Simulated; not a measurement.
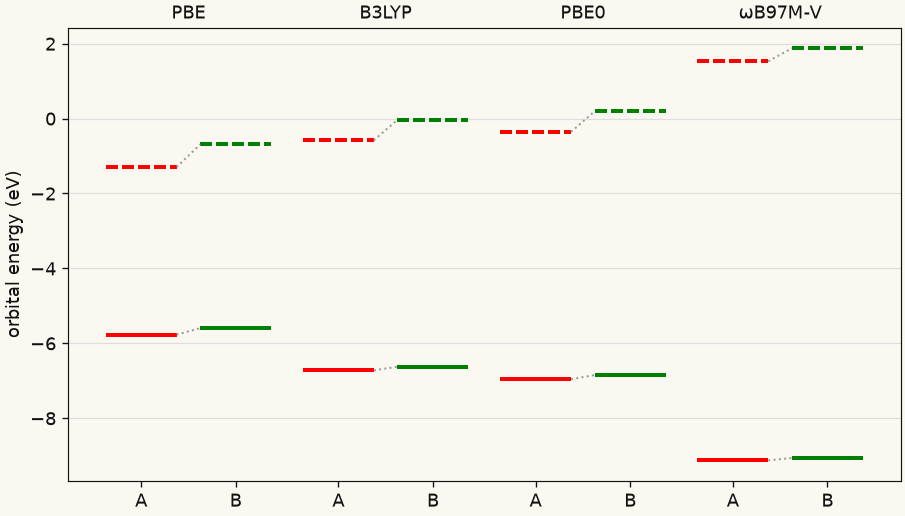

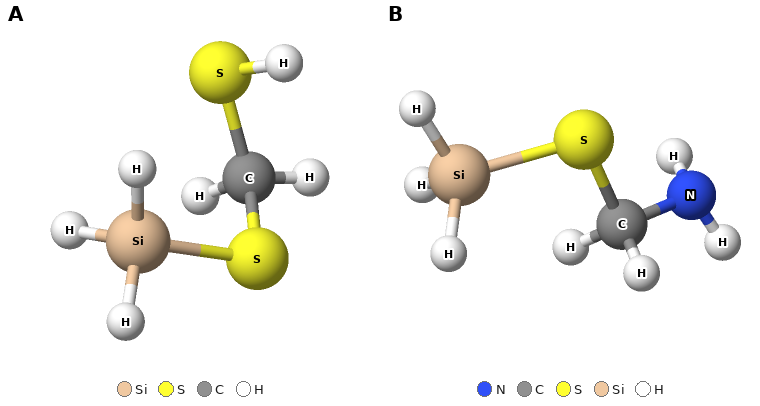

One change: A, CH₆S₂Si (SMILES [SiH3]SCS), becomes B, CH₇NSSi (SMILES NCS[SiH3]). SH on C is replaced by NH₂. HOMO (solid) and LUMO (dashed) computed in def2-TZVPP at PBE0-D4/def2-TZVP geometries, both minima by their frequencies, gas phase. Empty levels above zero depend strongly on the basis.

What does the change do to HOMO and LUMO?

Answer. PBE: the HOMO rises by 0.17 eV, the LUMO rises by 0.61 eV, and the separation goes from 4.47 to 4.91 eV. B3LYP: the HOMO rises by 0.10 eV, the LUMO rises by 0.55 eV, and the separation goes from 6.14 to 6.59 eV. PBE0: the HOMO rises by 0.11 eV, the LUMO rises by 0.55 eV, and the separation goes from 6.60 to 7.04 eV. ωB97M-V: the HOMO rises by 0.06 eV, the LUMO rises by 0.35 eV, and the separation goes from 10.66 to 10.94 eV.

Do the functionals agree on the effect?

Answer. They agree on the direction for both levels; the HOMO shift lies between 0.06 and 0.17 eV and the LUMO shift between 0.35 and 0.61 eV, while the separations themselves differ by up to 6.2 eV between functionals.

Known limits of this run: one conformer of each flexible molecule.
